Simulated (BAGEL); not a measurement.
# B3LYP/6-31G(d) (density fitting with qzvpp-jkfit, spherical functions) run of C3H3FO (SMILES C=CC(=O)F)

What is the energy change on altering one bond length of C3H3FO at B3LYP/6-31G* (density fitting with qzvpp-jkfit, spherical functions)? 

The calculation is run with BAGEL 1.2.2.

2 further runs of the same task are left out: 2 set aside as unsound or not needed. Runs told in other sessions of the task aren't counted.

### Step 1. Starting point

C3H3FO has 8 atoms, charge 0, and is taken as a singlet. As SMILES, `C=CC(=O)F`. Geometry: relaxed at GFN2-xTB. This is one conformer, not always the lowest.

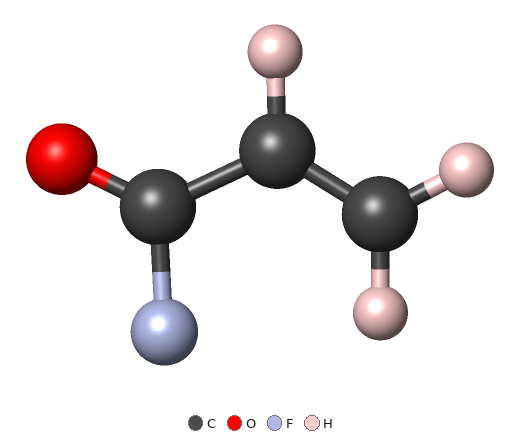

Viewed from a chosen angle; carbon dark grey, oxygen red, fluorine light blue, hydrogen pink.

### Step 2. A single-point energy at B3LYP/6-31G(d) (density fitting with qzvpp-jkfit, spherical functions)

job.json reads:

```json
{ "bagel": [

{
  "title": "molecule",
  "basis": "6-31gs.json",
  "df_basis": "qzvpp-jkfit",
  "angstrom": true,
  "geometry": [
    { "atom": "C", "xyz": [      -0.777660,       0.835380,       0.434810 ] },
    { "atom": "C", "xyz": [      -0.286490,      -0.385060,       0.253240 ] },
    { "atom": "C", "xyz": [       0.904670,      -0.663360,      -0.547350 ] },
    { "atom": "O", "xyz": [       1.416800,      -1.704690,      -0.779260 ] },
    { "atom": "F", "xyz": [       1.453160,       0.474260,      -1.072030 ] },
    { "atom": "H", "xyz": [      -1.658160,       1.006080,       1.030340 ] },
    { "atom": "H", "xyz": [      -0.313040,       1.702010,      -0.007310 ] },
    { "atom": "H", "xyz": [      -0.739260,      -1.264630,       0.687570 ] }
  ]
},

{ "title": "ks", "xc_func": "b3lyp" },

{ "title": "print", "file": "orbitals.molden", "orbitals": true }

]}
```

The basis set 6-31G* is read from a file made from the Basis Set Exchange's data (not shown).

Started as:

```console
$ BAGEL_NUM_THREADS=1 BAGEL job.json > job.out
```

Output:

```text
* using 1 threads per process

  ===============================================================
  ===============================================================

  *** Geometry ***

  { "atom" : "C", "xyz" : [     -1.469564,      1.578639,      0.821672 ] },
  { "atom" : "C", "xyz" : [     -0.541388,     -0.727658,      0.478554 ] },
  { "atom" : "C", "xyz" : [      1.709579,     -1.253569,     -1.034342 ] },
  { "atom" : "O", "xyz" : [      2.677364,     -3.221397,     -1.472588 ] },
  { "atom" : "F", "xyz" : [      2.746074,      0.896222,     -2.025843 ] },
  { "atom" : "H", "xyz" : [     -3.133468,      1.901216,      1.947060 ] },
  { "atom" : "H", "xyz" : [     -0.591560,      3.216333,     -0.013814 ] },
  { "atom" : "H", "xyz" : [     -1.396999,     -2.389804,      1.299319 ] },

  Number of auxiliary basis functions:      433

  Since a DF basis is specified, we compute 2- and 3-index integrals:
    o Being stored without compression. Storage requirement is 0.020 GB

  Number of basis functions:       76
  Number of electrons      :       38

    * METHOD: MOLECULE                             0.18

  *** Kohn-Sham DFT ***

    * Removing 14735 points whose weight is below 1.00e-10
    * Grid points: 104513

  === Nuclear Repulsion ===
   161.1561537749

       - DIIS with orbital gradients will be used.

  === KS iteration (b3lyp / 6-31gs.json) ===
      0       -251.18738781          0.14698581           0.31
      1       -185.85796550          0.19905123           0.29
      2       -189.04122723          0.18263750           0.31
      3       -283.19547982          0.11597270           0.30
      4       -288.54659883          0.07433332           0.29
      5       -288.82112154          0.05862037           0.29
      6       -290.74254026          0.03182041           0.30
      7       -288.72795792          0.06016171           0.29
      8       -289.98677115          0.05141828           0.30
      9       -291.15709029          0.00448711           0.29
     10       -291.16301232          0.00277801           0.29
     11       -291.16544228          0.00129318           0.29
     12       -291.16598523          0.00044555           0.30
     13       -291.16603346          0.00021729           0.29
     14       -291.16604721          0.00009600           0.29
     15       -291.16605082          0.00001037           0.29
     16       -291.16605086          0.00000289           0.29
     17       -291.16605086          0.00000130           0.30
     18       -291.16605087          0.00000048           0.29
     19       -291.16605087          0.00000045           0.31
     20       -291.16605087          0.00000007           0.29
     21       -291.16605087          0.00000005           0.30
     22       -291.16605087          0.00000001           0.29
     23       -291.16605087          0.00000000           0.30
    * SCF iteration converged.

    * Permanent dipole moment:
           (    0.980285,    -0.634002,    -0.607273) a.u.

    * METHOD: KS                                   7.51

    * METHOD: PRINT                                0.01

  ===============================================================
```

It took 8.1 s on 1 thread of Arm Neoverse V2, shared host; peak memory 0.38 GiB.

### Step 3. The distorted shape at the same level

job.json reads:

```json
{ "bagel" : [

{
  "title" : "molecule",
  "basis" : "6-31gs.json",
  "df_basis" : "qzvpp-jkfit",
  "angstrom" : "true",
  "geometry" : [
    { "atom" : "C", "xyz" : [   -0.859921,    0.664763,    0.513500 ] },
    { "atom" : "C", "xyz" : [   -0.368751,   -0.555677,    0.331930 ] },
    { "atom" : "C", "xyz" : [    0.822409,   -0.833977,   -0.468660 ] },
    { "atom" : "O", "xyz" : [    1.334539,   -1.875307,   -0.700570 ] },
    { "atom" : "F", "xyz" : [    1.453160,    0.474260,   -1.072030 ] },
    { "atom" : "H", "xyz" : [   -1.740421,    0.835463,    1.109030 ] },
    { "atom" : "H", "xyz" : [   -0.395301,    1.531393,    0.071380 ] },
    { "atom" : "H", "xyz" : [   -0.821521,   -1.435247,    0.766260 ] }
  ]
},
{
  "title" : "ks",
  "xc_func" : "b3lyp"
},
{
  "title" : "print",
  "file" : "orbitals.molden",
  "orbitals" : "true"
}

]}
```

The basis set 6-31G* is read from a file made from the Basis Set Exchange's data (not shown).

Started as:

```console
$ BAGEL_NUM_THREADS=1 BAGEL job.json > job.out
```

Output:

```text
* using 1 threads per process

  ===============================================================
  ===============================================================

  *** Geometry ***

  { "atom" : "C", "xyz" : [     -1.625015,      1.256220,      0.970374 ] },
  { "atom" : "C", "xyz" : [     -0.696838,     -1.050077,      0.627257 ] },
  { "atom" : "C", "xyz" : [      1.554128,     -1.575988,     -0.885639 ] },
  { "atom" : "O", "xyz" : [      2.521913,     -3.543817,     -1.323885 ] },
  { "atom" : "F", "xyz" : [      2.746074,      0.896222,     -2.025843 ] },
  { "atom" : "H", "xyz" : [     -3.288919,      1.578796,      2.095763 ] },
  { "atom" : "H", "xyz" : [     -0.747011,      2.893913,      0.134889 ] },
  { "atom" : "H", "xyz" : [     -1.552450,     -2.712224,      1.448022 ] },

  Number of auxiliary basis functions:      433

  Since a DF basis is specified, we compute 2- and 3-index integrals:
    o Being stored without compression. Storage requirement is 0.020 GB

  Number of basis functions:       76
  Number of electrons      :       38

    * METHOD: MOLECULE                             0.18

  *** Kohn-Sham DFT ***

    * Removing 14459 points whose weight is below 1.00e-10
    * Grid points: 104789

  === Nuclear Repulsion ===
   155.8031996674

       - DIIS with orbital gradients will be used.

  === KS iteration (b3lyp / 6-31gs.json) ===
      0       -252.38249754          0.14174418           0.32
      1       -187.74683296          0.19727119           0.29
      2       -191.67426578          0.18004406           0.29
      3       -282.87316705          0.12089784           0.30
      4       -288.89126959          0.06976935           0.29
      5       -290.61618560          0.03709137           0.30
      6       -290.96102421          0.02211141           0.29
      7       -290.97147405          0.01978260           0.30
      8       -290.97169135          0.02041803           0.29
      9       -291.14911804          0.00161093           0.29
     10       -291.14997307          0.00034941           0.30
     11       -291.14991670          0.00053222           0.29
     12       -291.15001822          0.00003686           0.30
     13       -291.15001849          0.00002807           0.29
     14       -291.15001878          0.00000854           0.29
     15       -291.15001880          0.00000263           0.29
     16       -291.15001881          0.00000163           0.30
     17       -291.15001881          0.00000038           0.31
     18       -291.15001881          0.00000019           0.29
     19       -291.15001881          0.00000005           0.30
     20       -291.15001881          0.00000001           0.29
     21       -291.15001881          0.00000001           0.29
    * SCF iteration converged.

    * Permanent dipole moment:
           (    1.179839,    -0.325424,    -0.784500) a.u.

    * METHOD: KS                                   6.94

    * METHOD: PRINT                                0.01

  ===============================================================
```

It took 7.5 s on 1 thread of Arm Neoverse V2, shared host; peak memory 0.38 GiB.

### Step 4. What came out

Level: B3LYP/6-31G* (density fitting with qzvpp-jkfit, spherical functions).

```
                                                         quantity          value
                                        first shape: total energy  -291.16605 Eh
                                       first shape: dipole moment         3.34 D
                                         first shape: HOMO energy       -8.34 eV
                                         first shape: LUMO energy       -1.88 eV
                                       first shape: HOMO–LUMO gap        6.46 eV
                                    distorted shape: total energy  -291.15002 Eh
                                   distorted shape: dipole moment         3.70 D
                                     distorted shape: HOMO energy       -8.63 eV
                                     distorted shape: LUMO energy       -2.21 eV
                                   distorted shape: HOMO–LUMO gap        6.41 eV
energy change with the C3–F5 bond stretched from 1.368 to 1.573 Å       0.436 eV
```

In words: With the C3–F5 bond stretched from 1.368 to 1.573 Å the energy rises by 0.44 eV (10.1 kcal/mol). The first shape isn't relaxed at this level, so the change isn't measured from a minimum.
